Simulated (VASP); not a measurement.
Run report: C, workfunction calculation (part 1 of 2)

System: C (slab, 20 atoms in the cell).
Method: Kohn-Sham DFT of a periodic cell, PBE, VASP PAW PBE potentials, recommended, no spin polarisation (VASP 6.6.1).

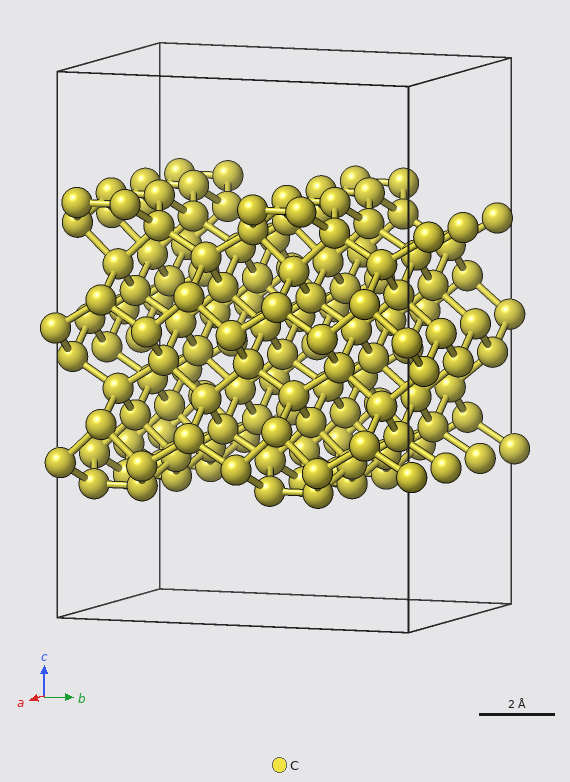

Figure 1. The structure as given in the input (ball-and-stick view of the 3 × 2 repeat of the cell, with the vacuum cut short, seen slightly off an axis).

**Key numbers**

- outcome: converged
- electrons treated: 80
- free energy: −174.4506 eV
- Fermi energy of the self-consistent step: 0.876 eV
- gap on the k-point mesh: 1.28 eV
- largest force (length of the vector): 0.003 eV/Å
- hardware: 1 thread of Intel Xeon (Granite Rapids), 64 GiB of memory available, shared host
- wall time: 2.6 min
- peak memory: 0.34 GiB

**INCAR**
```
ALGO = Fast ; EDIFF = 1E-6
ENCUT = 420 ; GGA = PE
ISIF = 2 ; ISMEAR = 0
LASPH = True ; LCHARG = True
LELF = True ; LREAL = False
LVACPOTAV = True ; LVHAR = True
LWAVE = False ; NELM = 80
PREC = Accurate ; SIGMA = 0.05
```

**KPOINTS**
```
k-points
0
Gamma
  8 4 1
```

**POSCAR**
```
C
1.0
    2.5222500000      0.0000000000      0.0000000000
    0.0000000000      5.0445000000      0.0000000000
    0.0000000000      0.0000000000     22.0257500000
C
20
Direct
    0.0000000000      0.1132220000      0.6747200000
    0.0000000000      0.3867780000      0.6747200000
    0.5000000000      0.0182620000      0.6439330000
    0.5000000000      0.4817380000      0.6439330000
    0.5000000000      0.2500000000      0.5952060000
    0.5000000000      0.7500000000      0.6078790000
    0.0000000000      0.2500000000      0.5568710000
    0.0000000000      0.7500000000      0.5650730000
    0.0000000000      0.5089600000      0.5202740000
    0.0000000000      0.9910400000      0.5202740000
    0.5000000000      0.5089600000      0.4797260000
    0.5000000000      0.9910400000      0.4797260000
    0.5000000000      0.7500000000      0.4349270000
    0.5000000000      0.2500000000      0.4431290000
    0.0000000000      0.7500000000      0.3921210000
    0.0000000000      0.2500000000      0.4047940000
    1.0000000000      0.0182620000      0.3560670000
    1.0000000000      0.4817380000      0.3560670000
    0.5000000000      0.1132220000      0.3252800000
    0.5000000000      0.3867780000      0.3252800000
```

Launched with:
```bash
cat potpaw_PBE.64/C/POTCAR > POTCAR
mpirun -np 1 vasp_std > vasp.out
```

**OSZICAR**
```
N       E                     dE             d eps       ncg     rms          rms(c)
DAV:   1     0.535031315889E+03    0.53503E+03   -0.34409E+04  1538   0.117E+03
DAV:   2    -0.125829342745E+03   -0.66086E+03   -0.63691E+03  2141   0.307E+02
DAV:   3    -0.180497200779E+03   -0.54668E+02   -0.54046E+02  1897   0.935E+01
DAV:   4    -0.181983281869E+03   -0.14861E+01   -0.14821E+01  2132   0.164E+01
DAV:   5    -0.182028394468E+03   -0.45113E-01   -0.45067E-01  2036   0.269E+00    0.179E+01
RMM:   6    -0.176164852993E+03    0.58635E+01   -0.53834E+00  1614   0.852E+00    0.105E+01
RMM:   7    -0.174477980648E+03    0.16869E+01   -0.90449E+00  1763   0.111E+01    0.252E+00
RMM:   8    -0.174474761306E+03    0.32193E-02   -0.11678E+00  1731   0.421E+00    0.723E-01
RMM:   9    -0.174443796612E+03    0.30965E-01   -0.17473E-01  1838   0.167E+00    0.334E-01
RMM:  10    -0.174450678937E+03   -0.68823E-02   -0.78767E-02  1900   0.901E-01    0.211E-01
RMM:  11    -0.174448651979E+03    0.20270E-02   -0.11599E-02  1863   0.440E-01    0.820E-02
RMM:  12    -0.174450328003E+03   -0.16760E-02   -0.94860E-03  1865   0.320E-01    0.927E-02
RMM:  13    -0.174450287780E+03    0.40223E-04   -0.13825E-03  1961   0.143E-01    0.685E-02
RMM:  14    -0.174450355018E+03   -0.67239E-04   -0.69280E-04  1866   0.878E-02    0.248E-02
RMM:  15    -0.174450443715E+03   -0.88696E-04   -0.69170E-04  1918   0.784E-02    0.252E-02
RMM:  16    -0.174450475158E+03   -0.31443E-04   -0.75819E-05  1824   0.358E-02    0.750E-03
RMM:  17    -0.174450491498E+03   -0.16340E-04   -0.83359E-05  1845   0.285E-02    0.889E-03
RMM:  18    -0.174450530550E+03   -0.39052E-04   -0.62851E-05  1856   0.240E-02    0.101E-02
RMM:  19    -0.174450571356E+03   -0.40806E-04   -0.91844E-06  1597   0.103E-02    0.410E-03
RMM:  20    -0.174450609819E+03   -0.38463E-04   -0.17370E-05  1785   0.121E-02    0.437E-03
RMM:  21    -0.174450627673E+03   -0.17854E-04   -0.29020E-06  1238   0.584E-03    0.360E-03
RMM:  22    -0.174450634160E+03   -0.64869E-05   -0.14467E-06  1204   0.348E-03    0.125E-03
RMM:  23    -0.174450636235E+03   -0.20748E-05   -0.11863E-06  1132   0.356E-03    0.705E-04
RMM:  24    -0.174450636504E+03   -0.26914E-06   -0.19747E-07   989   0.177E-03
   1 F= -.17445064E+03 E0= -.17445064E+03  d E =-.776014E-11
```

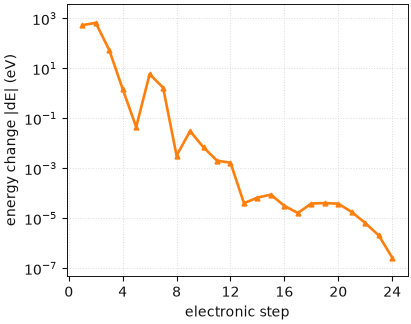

Figure 2. Convergence of the self-consistent field: energy change |dE| against the electronic step. It takes 24 electronic steps. The density is held fixed in the first few steps, and dE rises again when its update begins.

**Parts of OUTCAR**
```
EDIFF = 1E-6
   ENCUT = 420
   GGA = PE
   ISIF = 2
   ISMEAR = 0
   LASPH = True
   LREAL = False
   NELM = 80
   PREC = Accurate

 ion  position               nearest neighbor table
   1  0.000  0.113  0.675-   2 1.38   3 1.51   3 1.51
   2  0.000  0.387  0.675-   1 1.38   4 1.51   4 1.51
   3  0.500  0.018  0.644-   1 1.51   1 1.51   6 1.57   5 1.59
   4  0.500  0.482  0.644-   2 1.51   2 1.51   6 1.57   5 1.59
   5  0.500  0.250  0.595-   7 1.52   7 1.52   3 1.59   4 1.59
   6  0.500  0.750  0.608-   3 1.57   4 1.57   8 1.57   8 1.57
   7  0.000  0.250  0.557-   5 1.52   5 1.52  10 1.54   9 1.54
   8  0.000  0.750  0.565-   9 1.57  10 1.57   6 1.57   6 1.57
   9  0.000  0.509  0.520-   7 1.54  11 1.55  11 1.55   8 1.57
  10  0.000  0.991  0.520-   7 1.54  12 1.55  12 1.55   8 1.57
  11  0.500  0.509  0.480-  14 1.54   9 1.55   9 1.55  13 1.57
  12  0.500  0.991  0.480-  14 1.54  10 1.55  10 1.55  13 1.57
  13  0.500  0.750  0.435-  11 1.57  12 1.57  15 1.57  15 1.57
  14  0.500  0.250  0.443-  16 1.52  16 1.52  11 1.54  12 1.54
  15  0.000  0.750  0.392-  17 1.57  18 1.57  13 1.57  13 1.57
  16  0.000  0.250  0.405-  14 1.52  14 1.52  18 1.59  17 1.59
  17  0.000  0.018  0.356-  19 1.51  19 1.51  15 1.57  16 1.59
  18  0.000  0.482  0.356-  20 1.51  20 1.51  15 1.57  16 1.59
  19  0.500  0.113  0.325-  20 1.38  17 1.51  17 1.51
  20  0.500  0.387  0.325-  19 1.38  18 1.51  18 1.51

  LATTYP: Found a simple orthorhombic cell.
 ALAT       =     2.5222500000
 B/A-ratio  =     2.0000000000
 C/A-ratio  =     8.7325800377

  Lattice vectors:

 A1 = (   2.5222500000,   0.0000000000,   0.0000000000)
 A2 = (   0.0000000000,   5.0445000000,   0.0000000000)
 A3 = (   0.0000000000,   0.0000000000,  22.0257500000)

Analysis of symmetry for initial positions (statically):
=====================================================================
 Subroutine PRICEL returns:
 Original cell was already a primitive cell.

 Routine SETGRP: Setting up the symmetry group for a
 simple orthorhombic supercell.

 Subroutine GETGRP returns: Found  8 space group operations
 (whereof  2 operations were pure point group operations)
 out of a pool of  8 trial point group operations.

The static configuration has the point symmetry C_1h.
 The point group associated with its full space group is D_2h.

Analysis of symmetry for dynamics (positions and initial velocities):
=====================================================================
 Subroutine PRICEL returns:
 Original cell was already a primitive cell.

 Routine SETGRP: Setting up the symmetry group for a
 simple orthorhombic supercell.

 Subroutine GETGRP returns: Found  8 space group operations
 (whereof  2 operations were pure point group operations)
 out of a pool of  8 trial point group operations.

The dynamic configuration has the point symmetry C_1h.
 The point group associated with its full space group is D_2h.

 Subroutine INISYM returns: Found  8 space group operations
 (whereof  2 operations are pure point group operations),
 and found     1 'primitive' translations

----------------------------------------------------------------------------------------

                                     Primitive cell

  volume of cell :     280.2444

  direct lattice vectors                    reciprocal lattice vectors
     2.522250000  0.000000000  0.000000000     0.396471404  0.000000000  0.000000000
     0.000000000  5.044500000  0.000000000     0.000000000  0.198235702  0.000000000
     0.000000000  0.000000000 22.025750000     0.000000000  0.000000000  0.045401405

  length of vectors
     2.522250000  5.044500000 22.025750000     0.396471404  0.198235702  0.045401405

  position of ions in fractional coordinates (direct lattice)
     0.000000000  0.113222000  0.674720000
     0.000000000  0.386778000  0.674720000
     0.500000000  0.018262000  0.643933000
     0.500000000  0.481738000  0.643933000
     0.500000000  0.250000000  0.595206000
     0.500000000  0.750000000  0.607879000
     0.000000000  0.250000000  0.556871000
     0.000000000  0.750000000  0.565073000
     0.000000000  0.508960000  0.520274000
     0.000000000  0.991040000  0.520274000
     0.500000000  0.508960000  0.479726000
     0.500000000  0.991040000  0.479726000
     0.500000000  0.750000000  0.434927000
     0.500000000  0.250000000  0.443129000
     0.000000000  0.750000000  0.392121000
     0.000000000  0.250000000  0.404794000
     0.000000000  0.018262000  0.356067000
     0.000000000  0.481738000  0.356067000
     0.500000000  0.113222000  0.325280000
     0.500000000  0.386778000  0.325280000

  ion indices of the primitive-cell ions
   primitive index   ion index
                 1           1
                 2           2
                 3           3
                 4           4
                 5           5
                 6           6
                 7           7
                 8           8
                 9           9
                10          10
                11          11
                12          12
                13          13
                14          14
                15          15
                16          16
                17          17
                18          18
                19          19
                20          20

----------------------------------------------------------------------------------------

 KPOINTS: k-points

Automatic generation of k-mesh.
 Grid dimensions read from file:
 generate k-points for:    8    4    1

 Generating k-lattice:

  Cartesian coordinates                     Fractional coordinates (reciprocal lattice)
     0.049558926  0.000000000  0.000000000     0.125000000  0.000000000  0.000000000
     0.000000000  0.049558926  0.000000000     0.000000000  0.250000000  0.000000000
     0.000000000  0.000000000  0.045401405     0.000000000  0.000000000  1.000000000

  Length of vectors
     0.049558926  0.049558926  0.045401405

  Shift w.r.t. Gamma in fractional coordinates (k-lattice)
     0.000000000  0.000000000  0.000000000

 Subroutine IBZKPT returns following result:
 ===========================================

 Found     15 irreducible k-points:

 Following reciprocal coordinates:
            Coordinates               Weight
  0.000000  0.000000  0.000000      1.000000
  0.125000  0.000000  0.000000      2.000000
  0.250000  0.000000  0.000000      2.000000
  0.375000  0.000000  0.000000      2.000000
  0.500000  0.000000  0.000000      1.000000
  0.000000  0.250000  0.000000      2.000000
  0.125000  0.250000  0.000000      4.000000
  0.250000  0.250000  0.000000      4.000000
  0.375000  0.250000  0.000000      4.000000
  0.500000  0.250000  0.000000      2.000000
  0.000000  0.500000  0.000000      1.000000
  0.125000  0.500000  0.000000      2.000000
  0.250000  0.500000  0.000000      2.000000
  0.375000  0.500000  0.000000      2.000000
  0.500000  0.500000  0.000000      1.000000
   k-points           NKPTS =     15   k-points in BZ     NKDIM =     15   number of bands    NBANDS=     51
   number of dos      NEDOS =    301   number of ions     NIONS =     20
   total plane-waves  NPLWV =  97200
   dimension x,y,z NGX =    18 NGY =   36 NGZ =  150
   dimension x,y,z NGXF=    36 NGYF=   72 NGZF=  300
   ions per type =              20
   NGX,Y,Z   is equivalent  to a cutoff of  11.86, 11.86, 11.32 a.u.
   NGXF,Y,Z  is equivalent  to a cutoff of  23.73, 23.73, 22.64 a.u.
 SYSTEM =  unknown system
   PREC   = accura    normal or accurate (medium, high low for compatibility)
   ISTART =      0    job   : 0-new  1-cont  2-samecut
   ICHARG =      2    charge: 1-file 2-atom 10-const
   ISPIN  =      1    spin polarized calculation?
   LNONCOLLINEAR =      F non collinear calculations
   LSORBIT =      F    spin-orbit coupling
   LASPH  =      T    aspherical Exc in radial PAW
   ENCUT  =  420.0 eV  30.87 Ry    5.56 a.u.   4.21  8.43 36.81*2*pi/ulx,y,z
   NELM   =     80;   NELMIN=  2; NELMDL= -5     # of ELM steps
   EDIFF  = 0.1E-05   stopping-criterion for ELM
   LREAL  =      F    real-space projection
   EDIFFG = 0.1E-04   stopping-criterion for IOM
   NSW    =      0    number of steps for IOM
   IBRION =     -1    ionic relax: 0-MD 1-quasi-New 2-CG
   NFREE  =      0    steps in history (QN), initial steepest desc. (CG)
   ISIF   =      2    stress and relaxation
   ISYM   =      2    0-nonsym 1-usesym 2-fastsym
   POTIM  = 0.5000    time-step for ionic-motion
   TEBEG  =    0.0;   TEEND  =   0.0 temperature during run
   PSTRESS=    0.0 pullay stress
   NELECT =      80.0000    total number of electrons
   NUPDOWN=      -1.0000    fix difference up-down
   EMIN   =  10.00;   EMAX   =-10.00  energy-range for DOS
   EFERMI =   0.00;   METHOD = LEGACY
   ISMEAR =     0;   SIGMA  =   0.05  broadening in eV -4-tet -1-fermi 0-gaus
   EFERMI_NEDOS =   21; number of points for ismear=-14 and -15
   IALGO  =     68    algorithm
   IMIX   =      4    mixing-type and parameters
     AMIX     =   0.40;   BMIX     =  1.00
     AMIX_MAG =   1.60;   BMIX_MAG =  1.00
  volume/ion in A,a.u.               =      14.01        94.56
  Fermi-wavevector in a.u.,A,eV,Ry     =   1.077935  2.037001 15.809201  1.161944
  Thomas-Fermi vector in A             =   2.213860
   LORBIT       =      0    0 simple, 1 ext, 2 COOP (PROOUT), +10 PAW based schemes
   GGA     = PE    functional components
   LHFCALC =     F    Hartree Fock is set to
   AEXX    =    0.0000 exact exchange contribution
   IVDW    =     0    specifies the selected vdW correction
   LEPSILON=     F    determine dielectric tensor
   LRPA    =     F    only Hartree local field effects (RPA)
 non-spin polarized calculation
 RMM-DIIS sequential band-by-band and
 Gauss-broadening in eV      SIGMA  =   0.05
  energy-cutoff  :      420.00
  volume of cell :      280.24
 maximum number of plane-waves:      5504
 NGX is ok and might be reduce to    18
   NGX =  9   NGY = 17   NGZ = 73

 number of electron      80.0000000 magnetization

 Free energy of the ion-electron system (eV)
  ---------------------------------------------------
  ext. energy  EPLUGINS =         0.00000000
  ---------------------------------------------------
  free energy    TOTEN  =      -174.45063650 eV

  energy without entropy =     -174.45063650  energy(sigma->0) =     -174.45063650

 E-fermi :   0.8757     XC(G=0):  -6.2194     alpha+bet : -7.1526

 val. band max:        0.6563665444   @ k =   0.1250   0.5000   0.0000
 cond. band min:       1.9412427172   @ k =   0.5000   0.5000   0.0000
 fundamental gap:      1.2848761728
 Fermi energy:         0.8756912705
```
